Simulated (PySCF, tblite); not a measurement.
# C8H17B: geometry, infrared bands and NMR shifts

Aim: predict the infrared bands and NMR shifts of C8H17B (`BC(CC)(CC)CC=C`).

Computed with tblite 0.8.0 and PySCF 2.14.0, with density-fitted response routines of our own, on a single molecule in the gas phase. Atoms are numbered from 0 throughout.

## Step 1: Starting geometry

26 atoms, charge 0, multiplicity 1; geometry from: force field or distance geometry start.

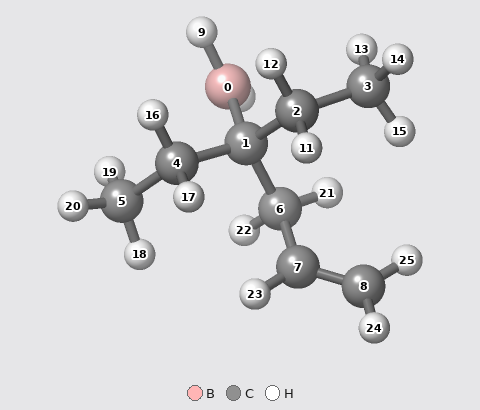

The starting geometry (boron pink, carbon grey, hydrogen white), atoms numbered.

## Step 2: Geometry optimisation with GFN2-xTB

Job settings and geometry (Å):

```
{"job": {"kind": "relax", "xc": "GFN2-xTB", "basis": "xTB"}, "charge": 0, "multiplicity": 1}
B     -1.819700     0.461500    -1.191900
C     -0.590800     0.029900    -0.260700
C     -0.390300     1.093300     0.874300
C     -0.053900     2.520400     0.379500
C     -0.949300    -1.329700     0.450300
C     -1.093600    -2.535100    -0.498800
C      0.694300    -0.097100    -1.139500
C      1.920000    -0.534600    -0.357200
C      2.976100     0.255900    -0.187700
H     -2.904100     0.621700    -0.714300
H     -1.685400     0.632800    -2.353200
H      0.398900     0.768300     1.570700
H     -1.336600     1.165600     1.486300
H     -0.806900     2.891700    -0.330400
H     -0.035700     3.208100     1.262500
H      0.946200     2.542000    -0.071400
H     -1.905200    -1.211500     1.002100
H     -0.182000    -1.585000     1.206600
H     -0.106700    -2.815300    -0.919800
H     -1.801800    -2.324400    -1.309500
H     -1.470300    -3.397600     0.085700
H      0.893700     0.863100    -1.657500
H      0.534100    -0.829400    -1.937400
H      1.931100    -1.543100     0.066900
H      3.830200    -0.088400     0.378200
H      2.986700     1.259100    -0.600500
```

The run is started by

```console
$ OMP_NUM_THREADS=1 python probes_run.py task.json out
```

One launch serves the whole session: the jobs run in the order shown.

Output:

```text
step      E/eV     max force
  0    -734.14985    1.029
  1    -734.22769    0.488
  2    -734.27156    0.599
  3    -734.28863    0.359
  4    -734.29970    0.200
  5    -734.30878    0.173
  6    -734.31618    0.203
  7    -734.32230    0.141
  8    -734.32495    0.089
  9    -734.32629    0.077
 10    -734.32767    0.098
 11    -734.32943    0.115
 12    -734.33102    0.084
 13    -734.33208    0.071
 14    -734.33282    0.065
 15    -734.33357    0.071
 16    -734.33431    0.067
 17    -734.33486    0.047
 18    -734.33524    0.043
 19    -734.33560    0.043
 20    -734.33603    0.044
 21    -734.33647    0.049
 22    -734.33689    0.054
 23    -734.33738    0.072
 24    -734.33810    0.084
 25    -734.33909    0.083
 26    -734.34016    0.082
 27    -734.34103    0.052
 28    -734.34167    0.059
 29    -734.34228    0.062
 30    -734.34293    0.061
 31    -734.34342    0.048
 32    -734.34370    0.035
 33    -734.34391    0.032
 34    -734.34413    0.034
 35    -734.34436    0.038
 36    -734.34454    0.026
 37    -734.34469    0.029
 38    -734.34486    0.039
 39    -734.34513    0.049
 40    -734.34548    0.050
 41    -734.34583    0.045
 42    -734.34610    0.039
 43    -734.34629    0.033
 44    -734.34648    0.032
 45    -734.34670    0.036
 46    -734.34695    0.036
 47    -734.34719    0.034
 48    -734.34743    0.035
 49    -734.34767    0.032
 50    -734.34790    0.033
 51    -734.34808    0.030
 52    -734.34823    0.030
 53    -734.34839    0.036
 54    -734.34855    0.031
 55    -734.34871    0.028
 56    -734.34885    0.021
 57    -734.34898    0.025
 58    -734.34912    0.027
 59    -734.34926    0.021
 60    -734.34936    0.018
 61    -734.34945    0.016
 62    -734.34951    0.019
 63    -734.34957    0.016
 64    -734.34961    0.011
 65    -734.34964    0.010
 66    -734.34967    0.014
 67    -734.34971    0.016
 68    -734.34975    0.013
 69    -734.34979    0.011
 70    -734.34983    0.010
```

Along the way: (not every step is listed)

| step | energy from step 0 (eV) | largest force (eV/Å) |
| --- | --- | --- |
| 0 | 0.0000 | 1.0291 |
| 1 | -0.0778 | 0.4881 |
| 2 | -0.1217 | 0.5987 |
| 3 | -0.1388 | 0.3589 |
| 4 | -0.1499 | 0.1999 |
| 5 | -0.1589 | 0.1730 |
| 6 | -0.1663 | 0.2030 |
| 7 | -0.1725 | 0.1411 |
| 8 | -0.1751 | 0.0891 |
| 13 | -0.1822 | 0.0713 |
| 18 | -0.1854 | 0.0426 |
| 23 | -0.1875 | 0.0723 |
| 28 | -0.1918 | 0.0592 |
| 33 | -0.1941 | 0.0320 |
| 38 | -0.1950 | 0.0388 |
| 43 | -0.1964 | 0.0326 |
| 48 | -0.1976 | 0.0347 |
| 53 | -0.1985 | 0.0358 |
| 58 | -0.1993 | 0.0273 |
| 63 | -0.1997 | 0.0157 |
| 65 | -0.1998 | 0.0100 |
| 66 | -0.1998 | 0.0140 |
| 67 | -0.1999 | 0.0164 |
| 68 | -0.1999 | 0.0134 |
| 69 | -0.1999 | 0.0112 |
| 70 | -0.2000 | 0.0103 |

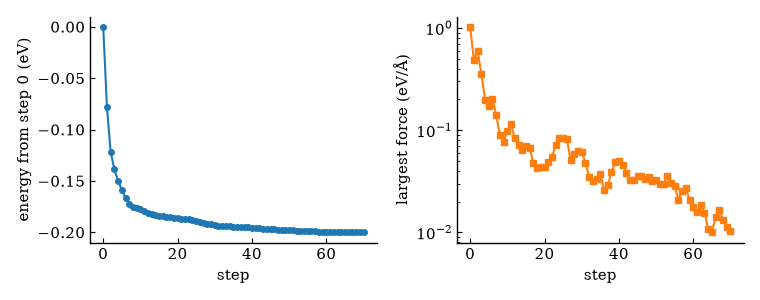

Energy and largest force along the relaxation.

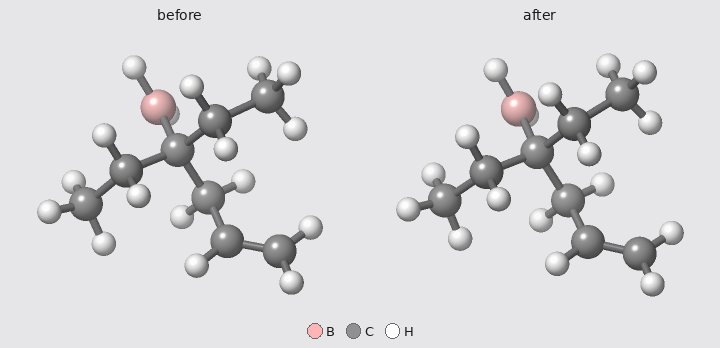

The geometry before (left) and after (right).

Distances of close pairs at the start and the end, largest changes first:

| bond | before (Å) | after (Å) | change (Å) |
| --- | --- | --- | --- |
| C2–H12 | 1.129 | 1.092 | -0.037 |
| C3–H14 | 1.119 | 1.089 | -0.031 |
| C1–C4 | 1.576 | 1.549 | -0.027 |
| B0–H9 | 1.196 | 1.169 | -0.027 |
| C6–C7 | 1.518 | 1.495 | -0.024 |
| C2–C3 | 1.547 | 1.525 | -0.022 |
| C5–H18 | 1.109 | 1.087 | -0.022 |
| C1–C2 | 1.568 | 1.548 | -0.020 |

The end geometry stands in the next job.

## Step 3: Infrared spectrum with GFN2-xTB

Job settings and geometry (Å):

```
{"job": {"kind": "ir", "xc": "GFN2-xTB", "basis": "xTB"}, "charge": 0, "multiplicity": 1}
B     -1.777289     0.465502    -1.167397
C     -0.550657     0.016439    -0.261752
C     -0.344529     1.061498     0.861145
C     -0.182395     2.486631     0.342690
C     -0.917228    -1.317138     0.435061
C     -1.179892    -2.467943    -0.530982
C      0.754925    -0.125284    -1.082396
C      1.958013    -0.511940    -0.283868
C      3.032891     0.241167    -0.139654
H     -2.820121     0.634294    -0.666680
H     -1.663871     0.622624    -2.319966
H      0.536085     0.789661     1.449270
H     -1.211318     1.032641     1.525100
H     -1.026545     2.758330    -0.289322
H     -0.131367     3.185260     1.175857
H      0.729906     2.591927    -0.237518
H     -1.821028    -1.150949     1.025909
H     -0.124316    -1.599478     1.130971
H     -0.276820    -2.757117    -1.062628
H     -1.934773    -2.183483    -1.261994
H     -1.536726    -3.339072     0.015671
H      0.951017     0.820042    -1.590191
H      0.594036    -0.880432    -1.855314
H      1.924662    -1.487956     0.182805
H      3.887499    -0.078242     0.433520
H      3.108795     1.215632    -0.595020
```

Output:

```text
mode    cm-1     km/mol
  1      24.3      0.35
  2      68.3      0.02
  3      81.0      0.37
  4     109.1      1.53
  5     147.1      0.91
  6     173.7      0.27
  7     205.1      0.66
  8     212.6      0.60
  9     261.9      0.16
 10     281.6      0.07
 11     305.4      0.06
 12     331.1      0.22
 13     389.0      0.05
 14     434.3      2.35
 15     446.7      0.23
 16     466.0      0.38
 17     624.0      1.36
 18     756.4      3.48
 19     797.6     46.49
 20     806.3     19.10
 21     823.3     16.34
 22     825.0    104.56
 23     883.1     27.24
 24     898.6     10.07
 25     947.9      2.57
 26     962.9      3.56
 27     995.8      0.88
 28    1020.3      5.17
 29    1028.5      9.50
 30    1060.3      9.47
 31    1071.5      5.42
 32    1089.6      6.19
 33    1111.4      0.67
 34    1152.3      1.90
 35    1165.8      6.88
 36    1195.2     39.38
 37    1208.9     32.81
 38    1224.7      0.80
 39    1249.2      0.43
 40    1278.8      1.83
 41    1297.0      1.27
 42    1324.6      4.12
 43    1330.7      3.72
 44    1353.7      0.22
 45    1409.0      1.68
 46    1411.3      1.77
 47    1421.7      2.57
 48    1481.7      2.02
 49    1486.1      0.34
 50    1499.3      1.79
 51    1501.2      0.23
 52    1503.5      2.19
 53    1510.2      1.53
 54    1518.0      1.99
 55    1716.1     13.32
 56    2643.6     93.06
 57    2675.3    130.59
 58    2955.7     10.01
 59    2960.8     63.54
 60    2964.1     34.59
 61    2972.4     10.82
 62    2980.8     60.06
 63    2994.5     30.58
 64    3017.7     39.25
 65    3022.3     58.34
 66    3023.5     50.61
 67    3024.4     48.33
 68    3040.3     31.87
 69    3049.6     28.21
 70    3053.9     48.36
 71    3092.4     31.44
 72    3114.6     68.36
```

The strongest bands and the atoms that carry them (share of the mass-weighted mode):

| cm⁻¹ | km/mol | atoms |
| --- | --- | --- |
| 825 | 104.6 | H9 23 %, H10 22 %, B0 19 % |
| 2644 | 93.1 | H9 51 %, H10 45 % |
| 2675 | 130.6 | H10 47 %, H9 42 %, B0 11 % |
| 2961 | 63.5 | H16 43 %, H17 35 %, H11 11 % |
| 2981 | 60.1 | H17 36 %, H16 36 %, H12 17 % |
| 3022 | 58.3 | H19 59 %, H20 28 % |
| 3024 | 50.6 | H20 47 %, H19 30 % |
| 3115 | 68.4 | H24 61 %, H25 27 % |

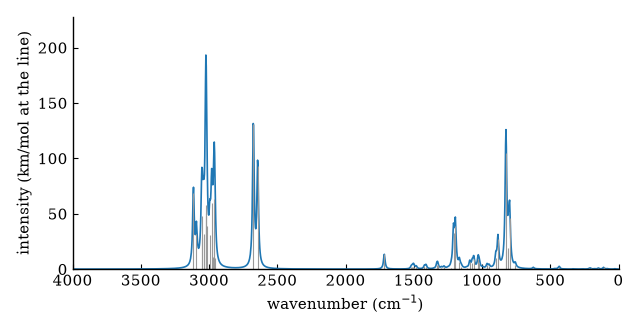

The infrared spectrum from these modes, unscaled. Lines are broadened to a width of 14 cm⁻¹ (Lorentzian).

## Step 4: Nuclear shieldings: PBE0/pcSseg-1

The job, as its differences from that of step 3:

```diff
@@ -1,2 +1,2 @@
-{"job": {"kind": "ir", "xc": "GFN2-xTB", "basis": "xTB"}, "charge": 0, "multiplicity": 1}
+{"job": {"kind": "nmr", "xc": "PBE0", "basis": "pcSseg-1"}, "charge": 0, "multiplicity": 1}
 B     -1.777289     0.465502    -1.167397
```

Level: GIAO PBE0/pcSseg-1 NMR shielding, non-relativistic, gas phase.

Output:

```text
coarse grid: 20320 points
cycle   1  E = -339.2825803372  dE =  7.096e-01  |g| = 4.844e-01  |ddm| = 4.316e+00
cycle   2  E = -339.2756001643  dE =  6.980e-03  |g| = 5.257e-01  |ddm| = 9.812e-01
cycle   3  E = -339.3489786452  dE = -7.338e-02  |g| = 5.377e-02  |ddm| = 5.572e-01
cycle   4  E = -339.3493846729  dE = -4.060e-04  |g| = 3.476e-02  |ddm| = 8.584e-02
cycle   5  E = -339.3496703659  dE = -2.857e-04  |g| = 9.095e-03  |ddm| = 3.612e-02
cycle   6  E = -339.3496902157  dE = -1.985e-05  |g| = 2.692e-03  |ddm| = 8.864e-03
cycle   7  E = -339.3496919579  dE = -1.742e-06  |g| = 4.216e-04  |ddm| = 2.476e-03
final grid: 192200 points
cycle   8  E = -339.4063691214  dE = -1.032e-04  |g| = 1.074e-02  |ddm| = 6.014e-02
cycle   9  E = -339.4063596703  dE =  9.451e-06  |g| = 1.234e-02  |ddm| = 2.241e-02
cycle  10  E = -339.4063995399  dE = -3.987e-05  |g| = 1.385e-03  |ddm| = 1.281e-02
cycle  11  E = -339.4063999711  dE = -4.311e-07  |g| = 4.807e-04  |ddm| = 1.710e-03
cycle  12  E = -339.4064000256  dE = -5.453e-08  |g| = 1.250e-04  |ddm| = 4.276e-04
cycle  13  E = -339.4064000293  dE = -3.662e-09  |g| = 3.982e-05  |ddm| = 1.320e-04
cycle  14  E = -339.4064000296  dE = -3.749e-10  |g| = 7.074e-06  |ddm| = 3.946e-05
converged SCF energy = -339.4064000296

GIAO shielding tensors (ppm)
atom      isotropic    diamagn.    paramagn.     s11        s22        s33       span
  0 B       -0.849     196.950    -197.799    -92.658    -27.807    117.917    210.576
  1 C      140.620     250.658    -110.038    108.194    139.084    174.582     66.388
  2 C      151.400     248.655     -97.256    136.311    144.013    173.874     37.563
  3 C      171.920     249.363     -77.443    157.115    172.150    186.496     29.380
  4 C      152.639     248.440     -95.801    134.122    149.110    174.685     40.563
  5 C      171.285     248.285     -77.000    157.549    170.843    185.464     27.916
  6 C      147.575     249.316    -101.742    120.228    143.129    179.368     59.140
  7 C       42.321     257.544    -215.222    -81.810     41.311    167.463    249.273
  8 C       63.241     253.820    -190.579    -52.057     84.976    156.805    208.862
  9 H       23.055      32.868      -9.813     12.480     27.674     29.012     16.532
 10 H       23.551      32.674      -9.123     13.487     28.346     28.819     15.331
 11 H       29.999      34.020      -4.021     27.357     29.843     32.796      5.439
 12 H       30.063      34.114      -4.052     24.697     30.906     34.584      9.887
 13 H       32.027      31.382       0.645     27.214     30.742     38.124     10.910
 14 H       30.760      29.268       1.492     26.187     27.520     38.574     12.388
 15 H       30.436      32.749      -2.313     25.200     31.137     34.971      9.772
 16 H       29.893      33.836      -3.943     24.589     30.581     34.509      9.920
 17 H       30.170      33.996      -3.826     27.164     29.522     33.825      6.661
 18 H       30.352      31.439      -1.087     25.552     30.437     35.067      9.515
 19 H       31.848      30.738       1.110     27.175     30.404     37.965     10.790
 20 H       30.631      28.396       2.235     25.973     27.585     38.336     12.364
 21 H       28.923      35.349      -6.426     26.399     27.479     32.890      6.490
 22 H       28.634      33.878      -5.244     24.892     27.838     33.172      8.280
 23 H       25.494      33.400      -7.906     22.443     24.108     29.931      7.489
 24 H       26.248      29.282      -3.034     22.919     25.212     30.612      7.693
 25 H       26.155      32.004      -5.849     22.257     25.590     30.620      8.364
```

It took 1.7 min on 1 thread of Arm Neoverse N1, shared host; peak memory 1.1 GiB.

The references, computed at this level on geometries of the same kind, shield at (ppm): 1H TMS 31.72, 13C TMS 186.9, 11B BF3·OEt2 100.1. Their shielding less the atom's gives the shift. The references are single molecules in the gas phase. Atoms listed in one row are averaged.

| atoms | environment | σ (ppm) | δ (ppm) | δ scaled to CDCl3 |
| --- | --- | --- | --- | --- |
| C7 | alkene CH | 42.3 | 144.6 | 139.2 |
| C8 | terminal =CH2 carbon | 63.2 | 123.7 | 118.8 |
| C1 | fully substituted sp3 carbon bonded to B | 140.6 | 46.3 | 43.3 |
| C6 | allylic sp3 CH2 | 147.6 | 39.4 | 36.5 |
| C2, C4 | sp3 CH2 | 152.0 | 34.9 | 32.2 |
| C3, C5 | methyl carbon | 171.6 | 15.3 | 13.0 |
| H9, H10 | hydrogen on a boron bonded to C | 23.30 | 8.41 | – |
| H23 | hydrogen on an alkene CH | 25.49 | 6.22 | 5.97 |
| H25 | hydrogen on a terminal =CH2 carbon | 26.16 | 5.56 | 5.35 |
| H24 | hydrogen on a terminal =CH2 carbon | 26.25 | 5.47 | 5.26 |
| H21, H22 | hydrogen on an allylic sp3 CH2 | 28.78 | 2.94 | 2.88 |
| H12, H16 | hydrogen on an sp3 CH2 | 29.98 | 1.74 | 1.75 |
| H11, H17 | hydrogen on an sp3 CH2 | 30.08 | 1.63 | 1.64 |
| H13, H14, H15, H18, H19, H20 | hydrogen on a methyl carbon | 31.01 | 0.71 | 0.77 |
| B0 | boron bonded to C, 2 H | -0.8 | 100.9 | – |

The scaled column applies a straight-line fit of computed shieldings to shifts measured in CDCl3 (root-mean-square error 0.16 ppm for H, 1.9 ppm for C).

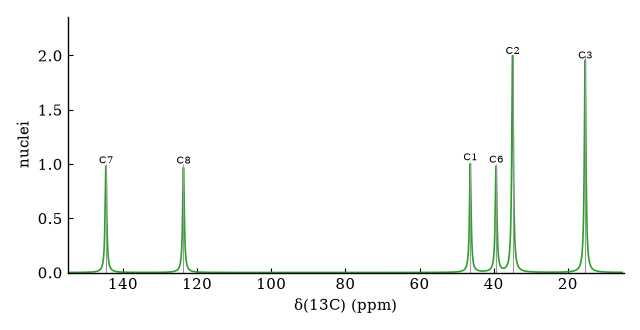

13C lines at the computed shifts, without couplings. Lines are broadened to a width of 0.52 ppm (Lorentzian).

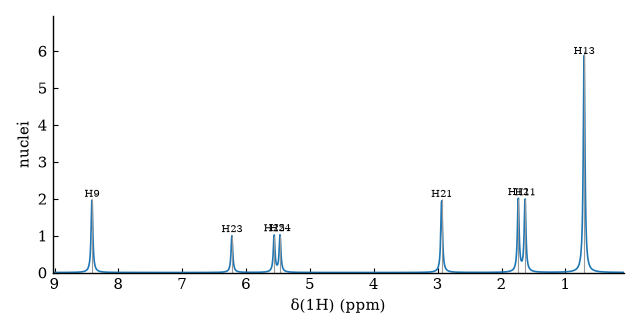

1H lines at the computed shifts, without couplings. Lines are broadened to a width of 0.03 ppm (Lorentzian).

Charges from the same density, by scheme (e):

| atoms | Mulliken | IAO | Hirshfeld | ESP fit |
| --- | --- | --- | --- | --- |
| B0 | 0.20 | 0.06 | 0.15 | 0.30 |
| C1 | -0.65 | -0.09 | -0.04 | 0.14 |
| C2, C4 | -0.18 | -0.24 | -0.06 | 0.10 |
| C3, C5 | -0.25 | -0.41 | -0.11 | -0.29 |
| C6 | -0.07 | -0.26 | -0.07 | -0.21 |
| C7 | -0.24 | -0.13 | -0.03 | -0.08 |
| C8 | -0.14 | -0.33 | -0.11 | -0.49 |

Hirshfeld charges:

B0 0.15; C1 -0.04; C2 -0.07; C3 -0.11; C4 -0.06; C5 -0.11; C6 -0.07; C7 -0.03; C8 -0.11; H9 -0.06; H10 -0.06; H11 0.03; H12 0.03; H13 0.04; H14 0.04; H15 0.04; H16 0.04; H17 0.03; H18 0.04; H19 0.04; H20 0.04; H21 0.04; H22 0.04; H23 0.04; H24 0.04; H25 0.04

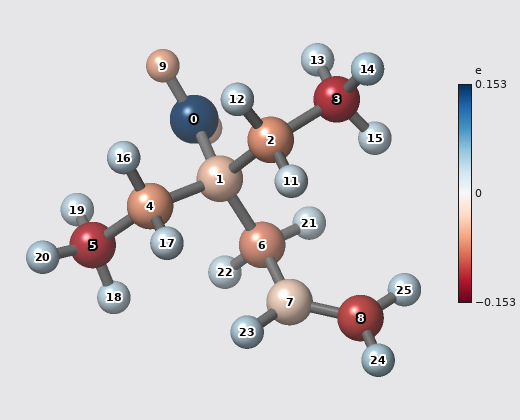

Hirshfeld charges, as colours on the atoms.

Mayer bond orders: B0–C1 0.92, C1–C2 1.00, C2–C3 1.06, C1–C4 1.00, C4–C5 1.06, C1–C6 0.98, C6–C7 1.03, C7–C8 1.99.

## Step 5: Results

```
                                                               quantity                                               value
                              strongest single infrared mode (GFN2-xTB)                               2675 cm⁻¹, 131 km/mol
                                           zero-point energy (GFN2-xTB)                                      143.6 kcal/mol
13C shifts against TMS (PBE0/pcSseg-1, means over atoms taken as alike)            144.6, 123.7, 46.3, 39.4, 34.9, 15.3 ppm
 1H shifts against TMS (PBE0/pcSseg-1, means over atoms taken as alike)  8.41, 6.22, 5.56, 5.47, 2.94, 1.74, 1.63, 0.71 ppm
                            11B shifts against BF3·OEt2 (PBE0/pcSseg-1)                                           100.9 ppm
```

In words: The optimisation took 70 steps and gained 0.200 eV; among the close pairs (by a distance rule), C2–H12 changed most, from 1.129 to 1.092 Å. All 72 modes are real, so the xTB geometry is a minimum. The strongest single mode, at 2675 cm⁻¹, moves mainly H10 and H9. GFN2-xTB is a fitted tight-binding method: band positions and strengths are rough. Its intensities can rank the bands wrongly. C7 (alkene CH) lies farthest downfield among carbon, at 144.6 ppm; the olefinic region. At PBE0/pcSseg-1: The widest tensor belongs to C7: span 249 ppm, with a paramagnetic part of -215 ppm.
